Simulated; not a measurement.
# Os3Pt2: from a guess to a relaxed structure

Aim: relax a trial structure of Os3Pt2 and see where it ends.

Method: DFT PBE, scalar-relativistic, plane waves, PAW.

### Step 1. The starting structure

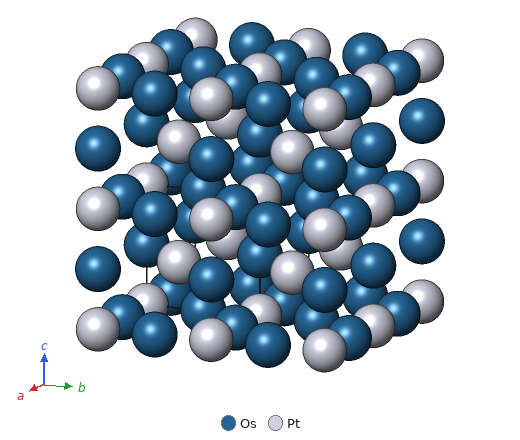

The starting structure, seen slightly off an axis (osmium blue, platinum light grey). 2×2×2 cells are drawn. Atoms on the faces are drawn again on the opposite ones.

Coordinates:

```
CELL_PARAMETERS angstrom
4.20082 0.00000 0.00000
0.00000 4.20082 0.00000
0.00000 0.00000 4.20082
ATOMIC_POSITIONS crystal
Os 0.50000 0.00000 0.00000
Os 0.00000 0.50000 0.00000
Os 0.00000 0.00000 0.50000
Pt 0.00000 0.00000 0.00000
Pt 0.50000 0.50000 0.50000
```

Recipe of the guess: random cell by space group and Wyckoff sites (Pm-3m, No. 221). The dimensions are guesses.

### Step 2. A first look at the guess

The input, input.yaml:

```yaml
crystal:
  lattice:
    - [4.20081536, 0.0, 0.0]
    - [0.0, 4.20081536, 0.0]
    - [0.0, 0.0, 4.20081536]
  atoms:
    - { symbol: Os, position: [0.5, 0.0, 0.0] }
    - { symbol: Os, position: [0.0, 0.5, 0.0] }
    - { symbol: Os, position: [0.0, 0.0, 0.5] }
    - { symbol: Pt, position: [0.0, 0.0, 0.0] }
    - { symbol: Pt, position: [0.5, 0.5, 0.5] }
basis:
  ecutwfc: 420
kpoints:
  mp_grid: { grid: [4, 4, 4] }
hamiltonian:
  xc: pbe
scf:
  occupations: { method: gaussian, width: 0.1 }
  lower_state_search: "off"
output:
  forces: true
  stress: true
  eigenvalues: true
```

The run is started by

```bash
$ dft run input.yaml --threads 1 --pin off --max-ram 2560MiB --backend cpu --events-out ev --progress --plain --runs-dir out
```

Standard output, shortened:

```text
[...]
SCF converged after 7 iterations
Free energy (F): -59178.436801 eV
[...]
E sigma→0 (E₀):  -59178.406438 eV
Entropy (-TS):   -0.060725 eV (-12.145 meV/atom)
Fermi energy:    24.626283 eV
[...]
--- Forces (eV/Å), atoms counted from 1 ---
  atom   1  Os    -0.00000000    -0.00000000    -0.00000000
  atom   2  Os     0.00000000    -0.00000000    -0.00000000
  atom   3  Os     0.00000000     0.00000000     0.00000000
  atom   4  Pt    -0.00000000     0.00000000     0.00000000
  atom   5  Pt     0.00000000     0.00000000     0.00000000
[...]
--- Stress (GPa, compression-positive) ---
      117.629959       0.000000       0.000000
        0.000000     117.629959       0.000000
        0.000000       0.000000     117.629959
  P = ⅓ Tr σ = 117.6300 GPa (1176.300 kbar)
--- Band table (eV; the first three rows and the last of 10) ---
[...]
```

Run time: 0.79 s. Hardware: 1 thread of AMD EPYC 9R45 (Zen 5), shared host; peak memory 0.38 GiB.

Read-out: pressure 117.6 GPa, largest force 0.00 eV/Å, gap on this mesh none (metal). A cheap, loose relaxation comes first.

### Step 3. A loose first relaxation

input.yaml, as its differences from that of step 2:

```diff
@@ -24 +24,6 @@
   eigenvalues: true
+relax:
+  adjacent_minimum: "off"
+  f_tol: 0.04
+  max_steps: 70
+  cell: { stress_tol: 0.4 }
```

The run is started by

```bash
$ dft run input.yaml --threads 1 --pin off --max-ram 2560MiB --backend cpu --events-out ev --progress --plain --runs-dir out
```

Standard output:

```text
Warning: RAYON_NUM_THREADS=1 ignored (pool sized by the plan → 1); use --threads N
Engine: dft, x86_64-unknown-linux-gnu
Pseudopotentials: kind: paw
Pseudopotential: Os, paw, valence charge 16, recommended cutoff 420 eV (normal), Os.paw
Pseudopotential: Pt, paw, valence charge 18, recommended cutoff 420 eV (normal), Pt.paw
Functional definition: PBE
  parameter kappa = 0.804
  parameter beta = 0.06672455060314922
  exchange = pbe_x(kappa = kappa, mu = beta*pi^2/3)
  correlation = pbe_c(beta = beta)
Crystal: 5 atoms, lattice volume = 74.131 Å³
Basis set: ecut = 420 eV, 1419 PW (Γ), exchange–correlation on 60×60×60 points (8 copies of the dense FFT grid, shifted against one another)
Bands: 51, of which v1, the nominal top of the filled ones, is band 42 counted from 1 (41 counted from 0)
Symmetry: 48 space group operations
Space group: Pm-3m (ITA 221), of the structure as read, at distance tolerance 4.2e-5 Å
k-points: 10 of 64
Non-local potential: Os, projectors of the file, l = 0: 3, l = 1: 2, l = 2: 2, l = 3: 1
Non-local potential: Pt, projectors of the file, l = 0: 3, l = 1: 2, l = 2: 2, l = 3: 1
PAW form: soft (Blöchl's): semilocal exchange-correlation on the pseudo side does not see the compensation charge
PAW one-centre angular grid: Os, 590 points (default); XC on 64 Gauss nodes
PAW one-centre angular grid: Pt, 590 points (default); XC on 64 Gauss nodes
Initial density: superposition of atomic densities (neutral atoms: chi_scale 0, normalization atom), corrected by the library's trained network
Initial wavefunctions: pseudopotential atomic-orbital guess
Functional: x = pbe(κ = 0.804, μ = 0.2195149727645171), c = pbe(β = 0.06672455060314922)
SCF iter   1: F=—  HF=-59178.578517 eV  |F-HF|=—  |Δ(HF+E_count)|=         —  Δρ=3.01e-2  dr2=6.38e-1  ethr=1.77e-3  ⟨swp⟩=6.0  Hψ=1820  notcnv=0
preconditioner: auto → Kerker (q_TF=auto, 2.786 Å⁻¹)  [metal: Δε(μ)=0.016 eV  Ē_g=7.526 eV  σ=0.100 eV  W_gap=0.09  n_scr=26 (ndim 8)  ℏωp=28.6 eV  f_vac=0.000  D(μ)=9.29/eV (n_scr^D=146)]
SCF iter   2: F=—  HF=-59178.469598 eV  |F-HF|=—  |Δ(HF+E_count)|=   1.09e-1  Δρ=1.34e-2  dr2=1.46e-1  ethr=7.59e-4  ⟨swp⟩=1.6  Hψ=609  notcnv=0
SCF iter   3: F=—  HF=-59178.437328 eV  |F-HF|=—  |Δ(HF+E_count)|=   3.23e-2  Δρ=2.77e-3  dr2=3.78e-3  ethr=1.73e-4  ⟨swp⟩=2.4  Hψ=737  notcnv=0
SCF iter   4: F=—  HF=-59178.436849 eV  |F-HF|=—  |Δ(HF+E_count)|=   4.79e-4  Δρ=3.16e-4  dr2=5.45e-5  ethr=4.50e-6  ⟨swp⟩=2.1  Hψ=661  notcnv=0  defer=4
SCF iter   5: F=—  HF=-59178.436801 eV  |F-HF|=—  |Δ(HF+E_count)|=   4.83e-5  Δρ=9.14e-5  dr2=5.76e-6  ethr=6.49e-8  ⟨swp⟩=2.1  Hψ=902  notcnv=0  defer=4
SCF iter   6: F=—  HF=-59178.436801 eV  |F-HF|=—  |Δ(HF+E_count)|=   1.29e-8  Δρ=2.00e-5  dr2=3.32e-7  ethr=6.86e-9  ⟨swp⟩=2.1  Hψ=646  notcnv=0  defer=4
SCF iter   7: F=-59178.436801 eV  HF=-59178.436801 eV  |F-HF|=5.14e-9  |Δ(HF+E_count)|=   1.07e-8  Δρ=6.30e-6  dr2=2.06e-8  ethr=1.19e-10  ⟨swp⟩=8.6  Hψ=1895  notcnv=0
SCF 1 converged in 7 iterations: F = -59178.436801 eV  dr2 = 2.06e-8
relax step   1: F+E_penalty+E_count = -59178.43680073 eV  Δ(F+E_penalty+E_count) = +0.000e0 eV  max|allowed force component| = 1.912e-29 eV/Å  Δτ_max = 0.0000 Å  P = +117.630 GPa  Ω = 74.131 Å³  (7 SCF iters, dr2 threshold 1.00e-7 eV, accepted)
Crystal: 5 atoms, lattice volume = 85.510 Å³
Basis set: ecut = 420 eV, 1743 PW (Γ), exchange–correlation on 60×60×60 points (8 copies of the dense FFT grid, shifted against one another)
Initial density: handed on by an earlier stage of this run
Initial wavefunctions: those handed on with the density
iter 1 solved again at ethr=1.43e-3 eV; its pass at ethr=3.10e-3 eV (dr2=1.20e0 eV) is discarded
SCF iter   1: F=—  HF=-59184.137574 eV  |F-HF|=—  |Δ(HF+E_count)|=         —  Δρ=2.63e-2  dr2=1.20e0  ethr=1.43e-3  ⟨swp⟩=1.0  Hψ=2308  notcnv=0
preconditioner: auto → Kerker (q_TF=auto, 2.720 Å⁻¹)  [metal: Δε(μ)=0.062 eV  Ē_g=6.479 eV  σ=0.100 eV  W_gap=0.34  n_scr=26 (ndim 8)  ℏωp=26.6 eV  f_vac=0.000  D(μ)=11.91/eV (n_scr^D=178)]
SCF iter   2: F=—  HF=-59184.023509 eV  |F-HF|=—  |Δ(HF+E_count)|=   1.14e-1  Δρ=1.29e-2  dr2=3.03e-1  ethr=1.43e-3  ⟨swp⟩=1.4  Hψ=518  notcnv=0
SCF iter   3: F=—  HF=-59183.985209 eV  |F-HF|=—  |Δ(HF+E_count)|=   3.83e-2  Δρ=2.04e-3  dr2=2.42e-3  ethr=3.60e-4  ⟨swp⟩=1.6  Hψ=590  notcnv=0
SCF iter   4: F=—  HF=-59183.984748 eV  |F-HF|=—  |Δ(HF+E_count)|=   4.60e-4  Δρ=6.00e-4  dr2=8.38e-4  ethr=2.88e-6  ⟨swp⟩=2.0  Hψ=930  notcnv=0
SCF iter   5: F=—  HF=-59183.984662 eV  |F-HF|=—  |Δ(HF+E_count)|=   8.60e-5  Δρ=1.67e-4  dr2=1.82e-5  ethr=9.97e-7  ⟨swp⟩=2.0  Hψ=549  notcnv=0
SCF iter   6: F=—  HF=-59183.984580 eV  |F-HF|=—  |Δ(HF+E_count)|=   8.18e-5  Δρ=3.68e-5  dr2=2.24e-6  ethr=2.16e-8  ⟨swp⟩=2.1  Hψ=655  notcnv=0
SCF iter   7: F=-59183.984580 eV  HF=-59183.984580 eV  |F-HF|=2.61e-7  |Δ(HF+E_count)|=   1.98e-7  Δρ=1.15e-5  dr2=3.20e-7  ethr=5.95e-10  ⟨swp⟩=8.2  Hψ=1811  notcnv=0
SCF 2 converged in 7 iterations: F = -59183.984580 eV  dr2 = 3.20e-7
relax step   2: F+E_penalty+E_count = -59183.98458000 eV  Δ(F+E_penalty+E_count) = -5.548e0 eV  max|allowed force component| = 1.762e-29 eV/Å  Δτ_max = 0.0000 Å  P = +46.801 GPa  Ω = 85.510 Å³  energy of the carried Pulay correction = -7.154e-3 eV  (7 SCF iters, dr2 threshold 5.00e-7 eV, accepted)
Crystal: 5 atoms, lattice volume = 95.128 Å³
Basis set: ecut = 420 eV, 1863 PW (Γ), exchange–correlation on 60×60×60 points (8 copies of the dense FFT grid, shifted against one another)
iter 1 solved again at ethr=7.90e-4 eV; its pass at ethr=3.10e-3 eV (dr2=6.64e-1 eV) is discarded
SCF iter   1: F=—  HF=-59185.810302 eV  |F-HF|=—  |Δ(HF+E_count)|=         —  Δρ=1.84e-2  dr2=6.69e-1  ethr=7.90e-4  ⟨swp⟩=1.0  Hψ=2082  notcnv=0
preconditioner: auto → Kerker (q_TF=auto, 2.672 Å⁻¹)  [metal: Δε(μ)=0.044 eV  Ē_g=5.677 eV  σ=0.100 eV  W_gap=0.25  n_scr=26 (ndim 8)  ℏωp=25.3 eV  f_vac=0.000  D(μ)=13.55/eV (n_scr^D=202)]
SCF iter   2: F=—  HF=-59185.750068 eV  |F-HF|=—  |Δ(HF+E_count)|=   6.02e-2  Δρ=9.10e-3  dr2=1.68e-1  ethr=7.90e-4  ⟨swp⟩=1.1  Hψ=511  notcnv=0
SCF iter   3: F=—  HF=-59185.730424 eV  |F-HF|=—  |Δ(HF+E_count)|=   1.96e-2  Δρ=1.34e-3  dr2=1.07e-3  ethr=2.00e-4  ⟨swp⟩=1.7  Hψ=544  notcnv=0
SCF iter   4: F=—  HF=-59185.730468 eV  |F-HF|=—  |Δ(HF+E_count)|=   4.34e-5  Δρ=3.91e-4  dr2=3.04e-4  ethr=1.28e-6  ⟨swp⟩=2.2  Hψ=913  notcnv=0
SCF iter   5: F=—  HF=-59185.730513 eV  |F-HF|=—  |Δ(HF+E_count)|=   4.50e-5  Δρ=1.09e-4  dr2=5.87e-6  ethr=3.62e-7  ⟨swp⟩=1.6  Hψ=520  notcnv=0
SCF iter   6: F=—  HF=-59185.730513 eV  |F-HF|=—  |Δ(HF+E_count)|=   1.89e-7  Δρ=2.59e-5  dr2=5.73e-7  ethr=5.95e-10  ⟨swp⟩=7.0  Hψ=1971  notcnv=0
SCF iter   7: F=-59185.730513 eV  HF=-59185.730513 eV  |F-HF|=4.36e-8  |Δ(HF+E_count)|=   3.87e-8  Δρ=5.52e-6  dr2=6.20e-8  ethr=5.95e-10  ⟨swp⟩=3.4  Hψ=1389  notcnv=0
SCF 3 converged in 7 iterations: F = -59185.730513 eV  dr2 = 6.20e-8
relax step   3: F+E_penalty+E_count = -59185.73051260 eV  Δ(F+E_penalty+E_count) = -1.746e0 eV  max|allowed force component| = 4.944e-30 eV/Å  Δτ_max = 0.0000 Å  P = +14.376 GPa  Ω = 95.128 Å³  energy of the carried Pulay correction = -1.246e-2 eV  (7 SCF iters, dr2 threshold 5.00e-7 eV, accepted)
[... 11 lines left out ...]
relax step   4: F+E_penalty+E_count = -59185.99104158 eV  Δ(F+E_penalty+E_count) = -2.605e-1 eV  max|allowed force component| = 5.364e-30 eV/Å  Δτ_max = 0.0000 Å  P = +2.990 GPa  Ω = 100.115 Å³  energy of the carried Pulay correction = -1.498e-2 eV  (6 SCF iters, dr2 threshold 5.00e-7 eV, accepted)
[... 11 lines left out ...]
relax step   5: F+E_penalty+E_count = -59186.00439089 eV  Δ(F+E_penalty+E_count) = -1.335e-2 eV  max|allowed force component| = 8.625e-30 eV/Å  Δτ_max = 0.0000 Å  P = -0.070 GPa  Ω = 101.683 Å³  energy of the carried Pulay correction = -1.575e-2 eV  (6 SCF iters, dr2 threshold 5.00e-7 eV, accepted)
[... 12 lines left out ...]
relax step   6: F+E_penalty+E_count = -59186.08655240 eV  Δ(F+E_penalty+E_count) = -8.216e-2 eV  max|allowed force component| = 6.574e-30 eV/Å  Δτ_max = 0.0000 Å  P = +1.644 GPa  Ω = 101.683 Å³  stress off target by 1.64e0 GPa  SCF on the basis re-selected at this cell (its energy is not comparable with the rows above)  (6 SCF iters)
[... 13 lines left out ...]
relax step   7: F+E_penalty+E_count = -59186.09127397 eV  Δ(F+E_penalty+E_count) = -4.722e-3 eV  max|allowed force component| = 1.612e-29 eV/Å  Δτ_max = 0.0000 Å  P = +0.204 GPa  Ω = 102.564 Å³  energy of the carried Pulay correction = -3.257e-4 eV  (6 SCF iters, dr2 threshold 5.00e-7 eV, accepted)
iter 1 solved again at ethr=2.35e-7 eV; its pass at ethr=3.10e-3 eV (dr2=1.97e-4 eV) is discarded
SCF iter   1: F=—  HF=-59186.091596 eV  |F-HF|=—  |Δ(HF+E_count)|=         —  Δρ=9.03e-5  dr2=2.35e-7  ethr=2.35e-7  ⟨swp⟩=3.0  Hψ=2892  notcnv=0
preconditioner: auto → Kerker (q_TF=auto, 2.639 Å⁻¹)  [metal: Δε(μ)=0.018 eV  Ē_g=5.118 eV  σ=0.100 eV  W_gap=0.10  n_scr=26 (ndim 8)  ℏωp=24.3 eV  f_vac=0.000  D(μ)=14.89/eV (n_scr^D=250)]
SCF iter   2: F=—  HF=-59186.091544 eV  |F-HF|=—  |Δ(HF+E_count)|=   5.25e-5  Δρ=4.59e-5  dr2=5.94e-8  ethr=2.80e-10  ⟨swp⟩=2.3  Hψ=874  notcnv=0
iter 3 did not close the SCF: its close was put off for the readings that it lacked (scf_convergence_deferred on its scf_iter line)
SCF iter   3: F=-59186.091555 eV  HF=-59186.091555 eV  |F-HF|=3.62e-9  |Δ(HF+E_count)|=   1.10e-5  Δρ=1.11e-6  dr2=3.75e-10  ethr=7.07e-11  ⟨swp⟩=1.8  Hψ=518  notcnv=0
iter 4 did not close the SCF: its close was put off for the readings that it lacked (scf_convergence_deferred on its scf_iter line)
SCF iter   4: F=-59186.091555 eV  HF=-59186.091555 eV  |F-HF|=3.64e-11  |Δ(HF+E_count)|=   3.76e-9  Δρ=2.93e-7  dr2=7.43e-11  ethr=1.00e-12  ⟨swp⟩=1.6  Hψ=639  notcnv=0
iter 5 did not close the SCF: its close was put off for the readings that it lacked (scf_convergence_deferred on its scf_iter line)
SCF iter   5: F=-59186.091555 eV  HF=-59186.091555 eV  |F-HF|=1.46e-11  |Δ(HF+E_count)|=  5.82e-11  Δρ=8.93e-8  dr2=1.16e-11  ethr=1.00e-12  ⟨swp⟩=1.0  Hψ=510  notcnv=0
iter 6 did not close the SCF: its close was put off for the readings that it lacked (scf_convergence_deferred on its scf_iter line)
SCF iter   6: F=-59186.091555 eV  HF=-59186.091555 eV  |F-HF|=2.18e-11  |Δ(HF+E_count)|=  7.28e-12  Δρ=2.69e-8  dr2=6.31e-13  ethr=1.00e-12  ⟨swp⟩=1.0  Hψ=510  notcnv=0
SCF iter   7: F=-59186.091555 eV  HF=-59186.091555 eV  |F-HF|=7.28e-12  |Δ(HF+E_count)|=  7.28e-12  Δρ=8.88e-9  dr2=8.53e-14  ethr=1.00e-12  ⟨swp⟩=1.0  Hψ=1060  notcnv=0
SCF 8 converged in 7 iterations: F = -59186.091555 eV  dr2 = 8.53e-14
relax step   8: F+E_penalty+E_count = -59186.09155468 eV  Δ(F+E_penalty+E_count) = -2.807e-4 eV  max|allowed force component| = 1.325e-29 eV/Å  Δτ_max = 0.0000 Å  P = +0.197 GPa  Ω = 102.564 Å³  stress off target by 1.97e-1 GPa  SCF on the basis re-selected at this cell (its energy is not comparable with the rows above)  (7 SCF iters)
basis re-selected at this cell: Δ(F+E_penalty+E_count) = -2.807e-4 eV, ΔP = -0.007 GPa vs the last step (what re-selecting the basis moved, of the pressure what is left beyond the Pulay correction that the steps carried, after the strain that the cell walked since its last selection, with what the two solves' SCF thresholds leave and, on support functions, any second-order correction that the steps lacked; it is no measure of the basis error at this ecutwfc). This SCF's stress stands 1.97e-1 GPa from its target on what of the cell is left free (relax.cell.stress_tol is 4.00e-1 GPa) and its largest allowed force component is 1.33e-29 eV/Å (relax.f_tol is 4.00e-2 eV/Å): within both
SCF converged after 7 iterations
Free energy (F): -59186.091555 eV
Harris-Foulkes:  -59186.091555 eV  (|F-HF|=7.28e-12)
Internal energy: -59186.017126 eV  (E = F + TS)
E sigma→0 (E₀):  -59186.054340 eV
Entropy (-TS):   -0.074429 eV (-14.886 meV/atom)
Fermi energy:    16.142775 eV
--- Per-component energies (eV) ---
  E_band       = -1165.508777
  E_kinetic    = 2962.337879
  E_local      = -8380.401924  (includes V_loc(G=0)·N_el)
  E_nonlocal   = 392.576891
  E_hartree    = 3256.256388
  E_xc         = -1313.680844
  E_vxc        = -1443.787802  (∫ρ·V_xc dr)
  E_paw        = -45944.773479  (= ΣΔE_a)
  E_vpaw       = -1208.746748  (= ΣTr[D̂ρ^β])
  E_aug_tail   = 0.000168  (compensation charges beyond the density's cutoff)
  E_ewald      = -10158.332205
  E_smearing   = -0.074429  (= −TS)
  E_closure    = 0.000000  (closes the sum)
  Σ components = -59186.091555   (vs F -59186.091555, Δ=0.00e0)
--- Forces (eV/Å), atoms counted from 1 ---
  atom   1  Os     0.00000000    -0.00000000     0.00000000
  atom   2  Os     0.00000000    -0.00000000     0.00000000
  atom   3  Os     0.00000000     0.00000000     0.00000000
  atom   4  Pt    -0.00000000    -0.00000000     0.00000000
  atom   5  Pt     0.00000000    -0.00000000     0.00000000
  max |Σ_I F_I| component: 2.92e-29 eV/Å
--- Stress (GPa, compression-positive) ---
        0.196944      -0.000000      -0.000000
       -0.000000       0.196944      -0.000000
       -0.000000      -0.000000       0.196944
  P = ⅓ Tr σ = 0.1969 GPa (1.969 kbar)
--- Band table (eV; the first three rows and the last of 10) ---
  k-point 0: bands = ["-84.7097", "-81.3401", "-69.9501", "-69.9463", "-69.9463", "-39.0557", "-39.0557", "-39.0557", "-35.5412", "-35.5412", "-35.5412", "-29.7655", "-29.7655", "-29.7655", "-29.1772", "-29.1772", "-29.1772", "-29.1703", "-29.1703", "-29.1703", "6.9028", "7.6554", "7.6554", "8.6308", "8.6308", "8.6308", "10.9812", "12.5232", "12.5232", "13.6229", "13.6229", "13.6229", "15.5482", "15.5482", "16.2413", "16.2413", "16.2413", "16.3773", "16.3773", "16.3773", "16.6961", "16.7329", "16.7329", "16.7329", "16.7499", "16.7499", "16.7499", "18.0642", "18.0642", "20.2765", "23.4922"]
  k-point 1: bands = ["-84.7096", "-81.3401", "-69.9498", "-69.9472", "-69.9463", "-39.0555", "-39.0555", "-39.0294", "-35.5412", "-35.5412", "-35.5412", "-29.8253", "-29.7653", "-29.7653", "-29.1782", "-29.1770", "-29.1770", "-29.1719", "-29.1719", "-29.1705", "7.2059", "7.6690", "8.5178", "8.6631", "8.9634", "8.9634", "11.3157", "12.6104", "12.8496", "13.5447", "13.7145", "13.7145", "14.5959", "14.5959", "14.9426", "15.2550", "15.5495", "15.8280", "15.8280", "16.2420", "16.2754", "16.3743", "16.5086", "16.5086", "16.7086", "17.0015", "17.7632", "18.7427", "18.7427", "19.8225", "23.0630"]
  k-point 2: bands = ["-84.7095", "-81.3401", "-69.9489", "-69.9488", "-69.9463", "-39.0553", "-39.0553", "-39.0028", "-35.5413", "-35.5411", "-35.5411", "-29.8853", "-29.7650", "-29.7650", "-29.1790", "-29.1764", "-29.1764", "-29.1738", "-29.1738", "-29.1707", "7.3695", "7.6824", "8.6964", "9.3946", "9.3946", "10.7031", "11.1140", "12.8444", "13.1858", "13.1858", "13.3157", "13.3496", "13.4649", "14.6280", "14.6315", "14.6315", "14.9458", "14.9458", "15.2802", "15.4910", "15.6922", "16.2427", "16.3807", "16.4356", "16.4356", "16.6614", "17.5815", "19.3987", "20.3133", "20.3133", "21.9305"]
  k-point 9: bands = ["-84.7089", "-81.3401", "-69.9488", "-69.9488", "-69.9488", "-39.0021", "-39.0021", "-39.0021", "-35.5413", "-35.5413", "-35.5413", "-29.9418", "-29.8568", "-29.8568", "-29.2115", "-29.2115", "-29.2115", "-29.1419", "-29.1419", "-29.1419", "10.3864", "10.3864", "10.3864", "10.7070", "10.7070", "11.0377", "11.0377", "11.0377", "12.0977", "12.1332", "13.5083", "13.5083", "13.5083", "13.9729", "13.9729", "13.9729", "14.1843", "14.1843", "15.4457", "15.4457", "15.4457", "16.3222", "16.3222", "16.3222", "16.3545", "16.3545", "17.0855", "17.0855", "17.0855", "18.4530", "18.4530"]
--- Relaxed structure (6 steps of the walk, 6 accepted, 2 SCFs on fresh bases) ---
  F+E_penalty+E_count = -59186.09155468 eV   max|allowed force component| = 1.325e-29 eV/Å   (the final SCF, on the basis selected at the relaxed cell)
  cell:  # Å, volume = 102.5643 Å³
    - [4.680928860984087, 6.739751716842622e-33, -1.4444474582904269e-33]
    - [7.766914353849148e-33, 4.680928860984087, 0.0]
    - [-2.9851914138002156e-33, 0.0, 4.680928860984087]
  atoms:
    - { symbol: Os, position: [0.5, 5.253253330278639e-37, -1.671489695921026e-37] }
    - { symbol: Os, position: [-3.178815225386484e-36, 0.5, -1.6714896959168412e-37] }
    - { symbol: Os, position: [-2.2236782562668904e-36, -1.862517089783059e-36, 0.5] }
    - { symbol: Pt, position: [-8.95440908544864e-37, 4.0593321183524345e-37, 7.163527267668997e-38] }
    - { symbol: Pt, position: [0.5, 0.5, 0.5] }
```

Run time: 7 s. Hardware: 1 thread of AMD EPYC 9R45 (Zen 5), shared host; peak memory 0.42 GiB.

Step by step:

```
step  energy from step 1 (eV/cell)  largest force component (eV/Å)  pressure (GPa)  volume (Å³)
   1                        0.0000                          0.0000          117.63        74.13
   2                       -5.5478                          0.0000           46.80        85.51
   3                       -7.2937                          0.0000           14.38        95.13
   4                       -7.5542                          0.0000            2.99       100.11
   5                       -7.5676                          0.0000           -0.07       101.68
   6                       -7.6498                          0.0000            1.64       101.68
   7                       -7.6545                          0.0000            0.20       102.56
   8                       -7.6548                          0.0000            0.20       102.56
```

Step 1 is the start. Steps 6, 8 each repeat the geometry before them on a plane-wave basis chosen anew, so the energy can jump there without any move.

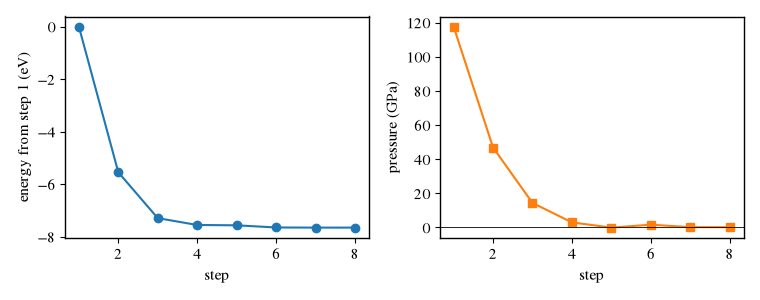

Energy and pressure along the relaxation.

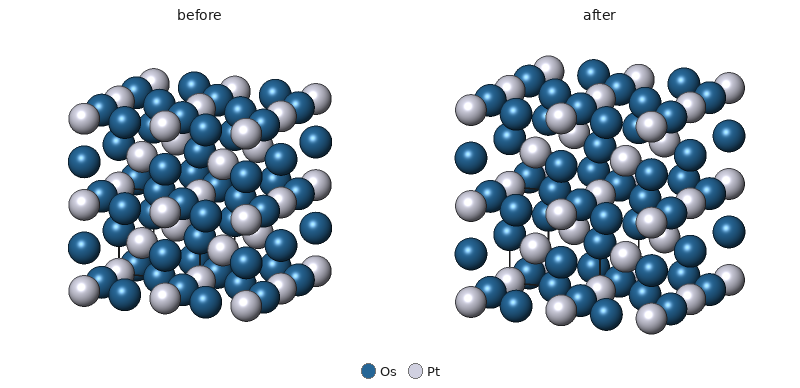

Before and after, at one scale.

|  | before | after | change |
| --- | --- | --- | --- |
| a (Å) | 4.201 | 4.681 | +11.4 % |
| b (Å) | 4.201 | 4.681 | +11.4 % |
| c (Å) | 4.201 | 4.681 | +11.4 % |
| volume (Å³/atom) | 14.83 | 20.51 | +38.4 % |
| shortest distance (Å) | 2.100 | 2.340 | +11.4 % |
| space group (0.01 Å) | Pm-3m | Pm-3m | same |

Forces and stress were held to the start's 48 operations: a distortion of lower symmetry was not tested.

[end of part 1 of 2]
